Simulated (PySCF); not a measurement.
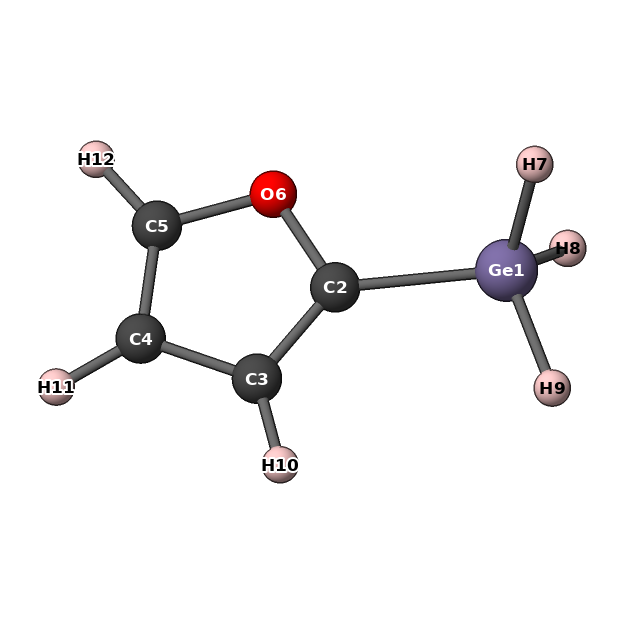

The questions are on Mulliken charges. The computed structure is the end point of a PBE0-D3(BJ)/def2-SVP optimisation. No frequency run is at hand to confirm it as a minimum. Properties computed with PBE0/pcSseg-1 in chloroform (IEF-PCM) (PySCF 2.14.0).

Which atom carries the highest charge (most positive or least negative)?

Answer. Ge1 (0.36 e).

And the lowest?

Answer. O6 (−0.39 e).

Give the Mulliken charges atom by atom.

```
atom  value (e)
 Ge1       0.36
  C2      −0.12
  C3      −0.15
  C4      −0.19
  C5       0.15
  O6      −0.39
  H7       0.00
  H8       0.00
  H9      −0.01
 H10       0.11
 H11       0.11
 H12       0.13
```

Mulliken values depend strongly on the basis set and can even reverse the polarity of a bond.

Timing: the PBE0/pcSseg-1 NMR shielding run behind this (12 atoms in its input) needed 36 s on one thread (processor not recorded).
